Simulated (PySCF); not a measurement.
C$_{6}$H$_{12}$: excited-state calculation

System: C$_{6}$H$_{12}$.
Method: TDDFT LC-wPBE/def2-SVPD, vertical, gas phase, core orbitals frozen in the response (PySCF 2.14.0).

The run did not end well. The geometry comes from this level: GFN2-xTB.

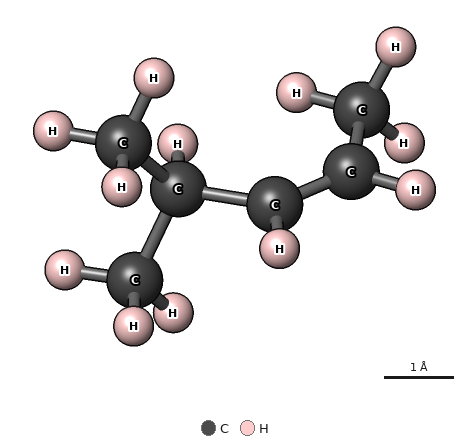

The structure (ball-and-stick view, seen at a tilt). Bond lengths as drawn: C–C 1.32 to 1.53 Å and C–H 1.08 to 1.09 Å.

**Input**
```
{"job": {"kind": "uv", "xc": "LC-wPBE", "basis": "def2-SVPD", "nstates": 6, "ntriplets": 0, "tda": false, "scf": {"max_cycle": 1}}, "charge": 0, "multiplicity": 1}
C      2.464546     0.070655    -0.499289
C      1.626875     0.420177     0.687210
C      0.311859     0.330077     0.811205
C     -0.683365    -0.145632    -0.205950
C     -1.670679     0.979972    -0.523434
C     -1.430248    -1.366004     0.336856
H      3.017887     0.949538    -0.830790
H      3.193671    -0.691399    -0.223419
H      1.872954    -0.300229    -1.330322
H      2.198953     0.789194     1.530516
H     -0.138794     0.628611     1.750233
H     -0.174267    -0.432075    -1.129646
H     -1.145720     1.849651    -0.912885
H     -2.207813     1.276277     0.375546
H     -2.395820     0.652115    -1.265576
H     -2.154906    -1.723871    -0.391455
H     -1.959546    -1.108532     1.252010
H     -0.734348    -2.172208     0.557533
```

The first line tells a small driver script what to run in PySCF; the rest is the geometry in Å.

Machine: 1 CPU thread, shared host.

Launched with:
```bash
OMP_NUM_THREADS=1 python <driver script> task.json out
```

**Output**
```
final grid: 131712 points
cycle   1  E = -235.5220089583  dE =  7.916e-01  |g| = 2.397e-01  |ddm| = 8.562e+00
SCF not converged, last energy = -235.5220089583
```

**What the run reported**

| quantity | value |
| --- | --- |
| outcome | not converged |
| total energy | −235.522009 hartree |
| HOMO | −7.80 eV |
| LUMO | −0.24 eV |
| dipole moment | 0.46 D |
| wall time | 7.5 s |
| peak memory | 0.79 GiB |

**Diagnosis**

Some settings of this run were drawn to be unusual or wrong. The run did not converge. At least one of its steps failed, so the values that rest on that step are not results.

Hardware: one thread of Intel Xeon Platinum 8488C. The machine was shared with other jobs.
